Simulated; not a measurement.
CH5BF: geometry relaxation

- system: CH5BF, multiplicity 2
- method: UKS B3LYP-D4/cc-pVDZ

The input holds or restrains some coordinates. It belongs to a series of runs on one base structure; here: pulled along the bonds that form and break, towards end A. Figures and captions count atoms from 1; the log counts them from 0 in places.

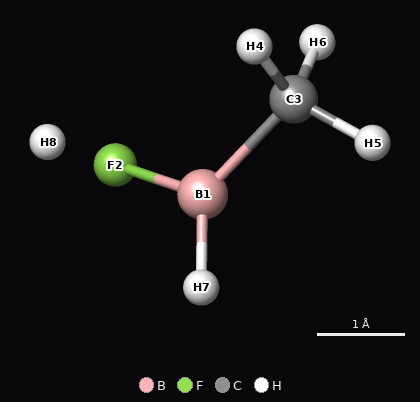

*The input geometry (ball-and-stick view, seen at a tilt; atoms are numbered from 1 in the order of the input).*

**Input**
```yaml
crystal:
  periodic: [false, false, false]
  atoms:
    - { symbol: B, position_ang: [0.0, 0.0, 0.0] }
    - { symbol: F, position_ang: [0.0, 0.0, 1.57] }
    - { symbol: C, position_ang: [1.3856, 0.0, -0.8] }
    - { symbol: H, position_ang: [1.7152, -1.0462, -0.9702] }
    - { symbol: H, position_ang: [1.2491, 0.508, -1.7774] }
    - { symbol: H, position_ang: [2.1552, 0.5381, -0.2082] }
    - { symbol: H, position_ang: [-1.0305, 0.0, -0.595] }
    - { symbol: H, position_ang: [0.0, 0.0, 2.79] }
magnetization:
  spin_polarized: true
  initial_magnetization: 1
basis:
  gaussian: { orbitals: cc-pVDZ }
hamiltonian:
  xc: b3lyp
  dispersion: d4
relax:
  f_tol: 0.15
  max_steps: 25
  restrain:
    - { distance: [1, 7], at: 2.12, k: 30.0 }
    - { distance: [0, 1], at: 1.32, k: 30.0 }
```

Run on 2 threads of Intel Xeon @ 2.50GHz (Skylake/Cascade Lake), 32 GiB of memory available, shared host.

Command:
```bash
dft run input.yaml --threads 2 --pin off --max-ram 3072MiB --backend cpu --events-out ev --progress --plain --runs-dir out
```

**Log**
```
The last accepted step is kept in [file] (removed where the run ends without a failure and the disk answers)
Engine: dft, x86_64-unknown-linux-gnu
Functional definition: B3LYP
  parameter a0 = 0.2
  parameter ax = 0.72
  parameter ac = 0.81
  exchange = (1 - a0 - ax)*slater_x + ax*b88_x + a0*exact_x
  correlation = (1 - ac)*vwn_rpa_c + ac*lyp_c
706 factors; integrals over basis functions are off by at most 4.0e-4 eV
mean field evaluation 1: about -4500.2402 eV, gradient 3.5e1 eV
mean field evaluation 2: about -4473.3177 eV, gradient 6.2e1 eV
mean field evaluation 4: about -4507.9309 eV, gradient 1.2e1 eV
mean field evaluation 8: about -4508.7813 eV, gradient 1.4e-1 eV
mean field evaluation 16: about -4508.8046 eV, gradient 4.0e-4 eV
mean field -4508.80457224 eV, -165.6955118524 hartree, gradient 8.4e-6 eV, S^2 0.752165; 2 other end points of the search recorded, 0 dependent functions left out
the calculation of the forces begins
reference -4508.80480081 eV, -165.6955202520 hartree; 13, 12 occupied and 54, 55 virtual orbitals, 706 factors
relax step   1: F+E_penalty+E_count = -4508.93085365 eV  Δ(F+E_penalty+E_count) = +0.000e0 eV  max|allowed force component| = 6.006e0 eV/Å  E_restraint = 13.08750000 eV  max|allowed force component, restraints' pulls added| = 4.051e1 eV/Å  Δτ_max = 0.0000 Å  (46 SCF iters, accepted)
  distance F 1 - H 7 = 1.2200 Å
  distance B 0 - F 1 = 1.5700 Å
these checks for a lower state are left out or cut short: starts, cluster_reference, orbital_swaps, neighbouring_geometries, increment
706 factors; integrals over basis functions are off by at most 3.9e-4 eV
mean field evaluation 32: about -4510.2097 eV, gradient 5.0e-1 eV
mean field -4510.24055639 eV, -165.7482832965 hartree, gradient 2.7e-5 eV, S^2 0.750636; 0 other end points of the search recorded, 0 dependent functions left out
the calculation of the forces begins
reference -4510.24079672 eV, -165.7482921285 hartree; 13, 12 occupied and 54, 55 virtual orbitals, 706 factors
relax step   2: F+E_penalty+E_count = -4510.37006602 eV  Δ(F+E_penalty+E_count) = -1.439e0 eV  max|allowed force component| = 3.397e0 eV/Å  E_restraint = 4.24541883 eV  max|allowed force component, restraints' pulls added| = 2.196e1 eV/Å  Δτ_max = 0.1949 Å  (33 SCF iters, accepted)
  distance F 1 - H 7 = 1.5966 Å
  distance B 0 - F 1 = 1.4155 Å
these checks for a lower state are left out or cut short: starts, cluster_reference, orbital_swaps, neighbouring_geometries, increment
706 factors; integrals over basis functions are off by at most 6.3e-4 eV
mean field -4510.53796132 eV, -165.7592127262 hartree, gradient 1.3e-5 eV, S^2 0.750211; 0 other end points of the search recorded, 0 dependent functions left out
the calculation of the forces begins
reference -4510.53820208 eV, -165.7592215737 hartree; 13, 12 occupied and 54, 55 virtual orbitals, 706 factors
relax step   3: F+E_penalty+E_count = -4510.66697551 eV  Δ(F+E_penalty+E_count) = -2.969e-1 eV  max|allowed force component| = 3.218e0 eV/Å  E_restraint = 0.42852220 eV  max|allowed force component, restraints' pulls added| = 5.436e0 eV/Å  Δτ_max = 0.1949 Å  (29 SCF iters, accepted)
  distance F 1 - H 7 = 1.9581 Å
  distance B 0 - F 1 = 1.2714 Å
these checks for a lower state are left out or cut short: starts, cluster_reference, orbital_swaps, neighbouring_geometries, increment
706 factors; integrals over basis functions are off by at most 6.9e-4 eV
mean field -4510.75658402 eV, -165.7672469621 hartree, gradient 1.0e-5 eV, S^2 0.750134; 0 other end points of the search recorded, 0 dependent functions left out
the calculation of the forces begins
reference -4510.75682815 eV, -165.7672559338 hartree; 13, 12 occupied and 54, 55 virtual orbitals, 706 factors
relax step   4: F+E_penalty+E_count = -4510.88278927 eV  Δ(F+E_penalty+E_count) = -2.158e-1 eV  max|allowed force component| = 3.776e-1 eV/Å  E_restraint = 0.00524068 eV  max|allowed force component, restraints' pulls added| = 3.937e-1 eV/Å  Δτ_max = 0.1964 Å  (29 SCF iters, accepted)
  distance F 1 - H 7 = 2.1248 Å
  distance B 0 - F 1 = 1.3381 Å
these checks for a lower state are left out or cut short: starts, cluster_reference, orbital_swaps, neighbouring_geometries, increment
706 factors; integrals over basis functions are off by at most 6.9e-4 eV
mean field -4510.75501236 eV, -165.7671892046 hartree, gradient 2.7e-5 eV, S^2 0.750133; 0 other end points of the search recorded, 0 dependent functions left out
the calculation of the forces begins
reference -4510.75525647 eV, -165.7671981755 hartree; 13, 12 occupied and 54, 55 virtual orbitals, 706 factors
relax step   5: F+E_penalty+E_count = -4510.88120801 eV  Δ(F+E_penalty+E_count) = +1.581e-3 eV  max|allowed force component| = 3.070e-1 eV/Å  E_restraint = 0.00514164 eV  max|allowed force component, restraints' pulls added| = 2.976e-1 eV/Å  Δτ_max = 0.0485 Å  (29 SCF iters, rejected (line search))
  distance F 1 - H 7 = 2.1266 Å
  distance B 0 - F 1 = 1.3373 Å
these checks for a lower state are left out or cut short: starts, cluster_reference, orbital_swaps, neighbouring_geometries, increment
706 factors; integrals over basis functions are off by at most 6.9e-4 eV
mean field evaluation 64: about -4510.7605 eV, gradient 2.2e-4 eV
mean field -4510.76045669 eV, -165.7673892803 hartree, gradient 2.6e-5 eV, S^2 0.750131; 0 other end points of the search recorded, 0 dependent functions left out
the calculation of the forces begins
reference -4510.76070079 eV, -165.7673982508 hartree; 13, 12 occupied and 54, 55 virtual orbitals, 706 factors
relax step   6: F+E_penalty+E_count = -4510.88665452 eV  Δ(F+E_penalty+E_count) = -3.865e-3 eV  max|allowed force component| = 4.426e-1 eV/Å  E_restraint = 0.00494520 eV  max|allowed force component, restraints' pulls added| = 6.787e-2 eV/Å  Δτ_max = 0.0236 Å  (28 SCF iters, accepted)
  distance F 1 - H 7 = 2.1301 Å
  distance B 0 - F 1 = 1.3351 Å
```

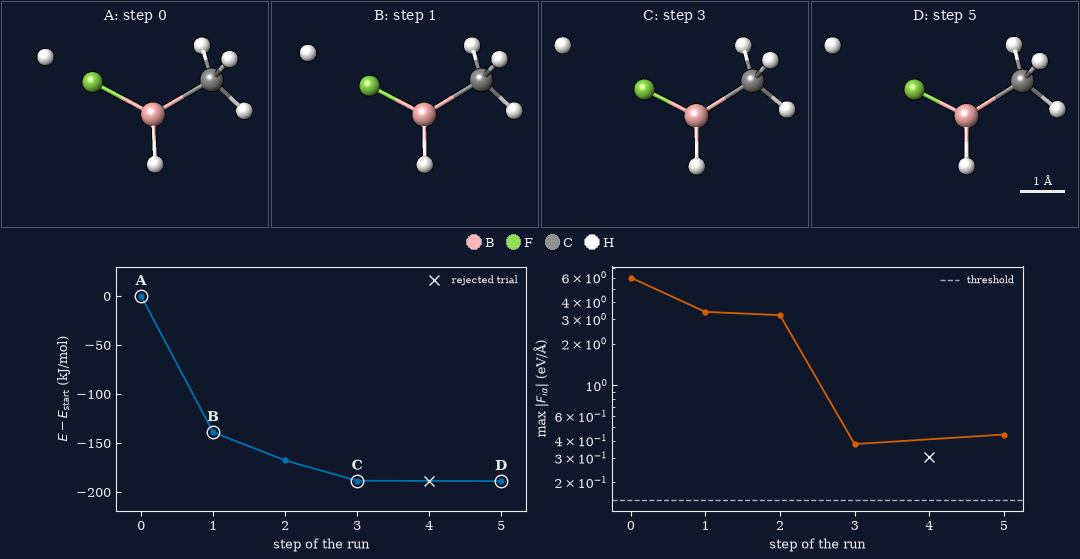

*Frames of the restrained relaxation (ball-and-stick view, seen at a tilt) above the curves, on which the letters mark them (the first geometry is step 0 here and step 1 in the log).*

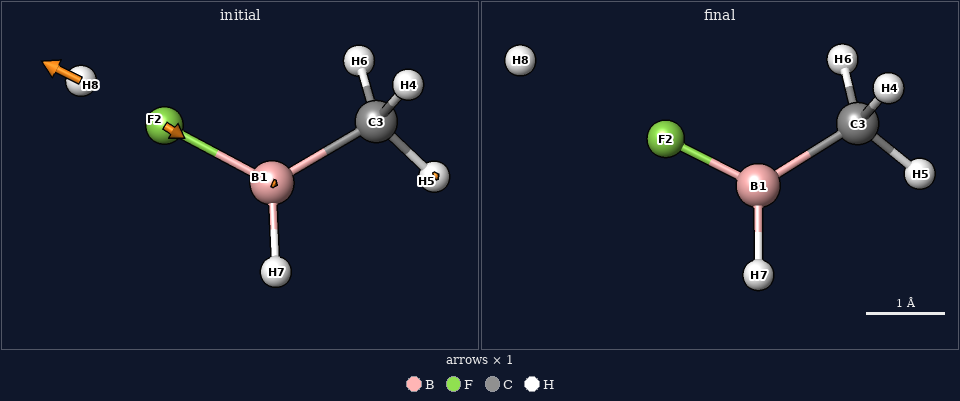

*Before (left) and after (right) the restrained relaxation, at one scale (ball-and-stick view, seen at a tilt). The orange arrows give the displacements, at true length.*

The energy falls by 188.7 kJ/mol in 5 geometry steps. The largest force component goes from 6 to 0.44 eV/Å. The line search rejected the trial step at point 4 (counted from 0) and went back. H8 moves most after the best rigid fit: 0.59 Å. Largest moves by element: H 0.59 Å, F 0.32 Å, B 0.09 Å, C 0.04 Å. Distances before and after: B1–F2 1.570 → 1.335 Å, B1–C3 1.600 → 1.558 Å, B1–H7 1.190 → 1.210 Å, C3–H5 1.110 → 1.102 Å. Among the angles that change: C3–B1–H7 120.0° → 124.3°, F2–B1–H7 120.0° → 115.9°, B1–C3–H6 109.5° → 113.4°. (Atoms are counted from 1 in the order of the input.)

```
706 factors; integrals over basis functions are off by at most 6.9e-4 eV
mean field -4510.76045669 eV, -165.7673892803 hartree, gradient 2.6e-5 eV, S^2 0.750131; 1 other end points of the search recorded, 0 dependent functions left out
the calculation of the forces begins
reference -4510.76070079 eV, -165.7673982508 hartree; 13, 12 occupied and 54, 55 virtual orbitals, 706 factors
Total energy: -4510.88689862 eV, -165.7720359353 hartree
Atom 0 at     0.009088     0.007990    -0.087366 Å, force     0.004410    -0.022310    -0.442590 eV/Å
Atom 1 at    -0.025034    -0.004031     1.247244 Å, force    -0.013415     0.014003     0.146744 eV/Å
Atom 2 at     1.381052     0.035812    -0.826159 Å, force    -0.011481     0.067871    -0.026247 eV/Å
Atom 3 at     1.685161    -1.016532    -0.995499 Å, force     0.002353    -0.026765    -0.020410 eV/Å
Atom 4 at     1.317965     0.505028    -1.821358 Å, force     0.012535    -0.018833     0.011103 eV/Å
Atom 5 at     2.184793     0.509812    -0.240364 Å, force     0.006686    -0.009853     0.021795 eV/Å
Atom 6 at    -1.064263    -0.042002    -0.644582 Å, force    -0.001505    -0.005050     0.011009 eV/Å
Atom 7 at    -0.014162     0.003823     3.377284 Å, force     0.000418     0.000937     0.298596 eV/Å
Dipole moment:     0.140392    -0.012183    -0.258258 e Å
```

**Trajectory as extended XYZ (Å, eV, eV/Å), 6 frames, from step=1 to step=6**
```
8
Properties=species:S:1:pos:R:3:forces:R:3 step=1 energy=-4508.93085
B     0.0000    0.0000    0.0000    1.3744  -0.0779   1.0333
F     0.0000    0.0000    1.5700   -0.0606   0.0086  -6.0058
C     1.3856    0.0000   -0.8000   -0.8807   0.4809   1.0744
H     1.7152   -1.0462   -0.9702   -0.0038   0.1655   0.0050
H     1.2491    0.5080   -1.7774    0.0830  -0.2438   0.1540
H     2.1552    0.5381   -0.2082    0.0364  -0.2860  -0.2312
H    -1.0305    0.0000   -0.5950   -0.5513  -0.0353   0.3858
H     0.0000    0.0000    2.7900    0.0027  -0.0120   3.5845
8
Properties=species:S:1:pos:R:3:forces:R:3 step=2 energy=-4510.37007
B     0.0100   -0.0012   -0.0272    0.7458  -0.0276   1.3349
F     0.0001    0.0001    1.3883   -0.0571  -0.0130  -3.3972
C     1.3823    0.0049   -0.7934   -0.4389   0.2953   0.3243
H     1.7141   -1.0411   -0.9689   -0.0160   0.1862  -0.0051
H     1.2511    0.5039   -1.7745    0.1490  -0.2120   0.1115
H     2.1580    0.5345   -0.2102    0.0511  -0.1822  -0.1020
H    -1.0408   -0.0009   -0.5897   -0.4314  -0.0457   0.1303
H    -0.0002   -0.0002    2.9849   -0.0025  -0.0010   1.6032
8
Properties=species:S:1:pos:R:3:forces:R:3 step=3 energy=-4510.66698
B     0.0172   -0.0008   -0.0496    0.1840  -0.0093  -3.1450
F    -0.0009   -0.0007    1.2217   -0.1165  -0.0147   3.2178
C     1.3793    0.0094   -0.7939    0.0259   0.1381  -0.2959
H     1.7136   -1.0360   -0.9701   -0.0171   0.1776  -0.0229
H     1.2568    0.4999   -1.7757    0.2144  -0.1305  -0.0242
H     2.1585    0.5307   -0.2118    0.0568  -0.1072  -0.0432
H    -1.0492   -0.0025   -0.5912   -0.3457  -0.0541  -0.2662
H    -0.0008   -0.0002    3.1798   -0.0017   0.0000   0.5796
8
Properties=species:S:1:pos:R:3:forces:R:3 step=4 energy=-4510.88279
B     0.0087    0.0113   -0.0865    0.0230  -0.1566  -0.3776
F    -0.0233   -0.0029    1.2511   -0.0278   0.0352   0.0027
C     1.3800    0.0220   -0.8282    0.0044   0.2027   0.0275
H     1.7078   -1.0227   -0.9980   -0.0406  -0.0005   0.0053
H     1.3066    0.4992   -1.8200    0.0478  -0.0496   0.0200
H     2.1674    0.5176   -0.2350    0.0339  -0.0498  -0.0351
H    -1.0611   -0.0254   -0.6501   -0.0411   0.0183   0.0535
H    -0.0115    0.0007    3.3759    0.0005   0.0004   0.3037
8
Properties=species:S:1:pos:R:3:forces:R:3 step=5 energy=-4510.88121 accepted=F
B     0.0116   -0.0038   -0.0871   -0.0038   0.2994  -0.3070
F    -0.0265   -0.0084    1.2496   -0.0053  -0.0556   0.0692
C     1.3832    0.0486   -0.8230   -0.0817  -0.0490  -0.1212
H     1.6641   -1.0106   -0.9810    0.0940  -0.0993  -0.0889
H     1.3209    0.5054   -1.8241   -0.0215  -0.0353   0.0169
H     2.2049    0.5110   -0.2580   -0.0139   0.0278   0.1324
H    -1.0633   -0.0447   -0.6435    0.0324  -0.0894  -0.0027
H    -0.0202    0.0024    3.3762   -0.0002   0.0014   0.3013
8
Properties=species:S:1:pos:R:3:forces:R:3 step=6 energy=-4510.88666
B     0.0091    0.0080   -0.0874    0.0044  -0.0223  -0.4426
F    -0.0250   -0.0040    1.2472   -0.0134   0.0140   0.1467
C     1.3811    0.0358   -0.8262   -0.0115   0.0679  -0.0262
H     1.6852   -1.0165   -0.9955    0.0024  -0.0268  -0.0204
H     1.3180    0.5050   -1.8214    0.0125  -0.0188   0.0111
H     2.1848    0.5098   -0.2404    0.0067  -0.0099   0.0218
H    -1.0643   -0.0420   -0.6446   -0.0015  -0.0050   0.0110
H    -0.0142    0.0038    3.3773    0.0004   0.0009   0.2986
```

**Key numbers**

| quantity | value |
| --- | --- |
| outcome | converged under the restraints of the input |
| total energy | −4510.8869 eV |
| mean-field energy | −4510.7607 eV |
| ⟨S²⟩ | 0.750 |
| largest force (length of the vector) at the end, held atoms and coordinates included | 0.443 eV/Å |
| wall time | 20 s (CPU time 37 s) |
| peak memory | 0.17 GiB |
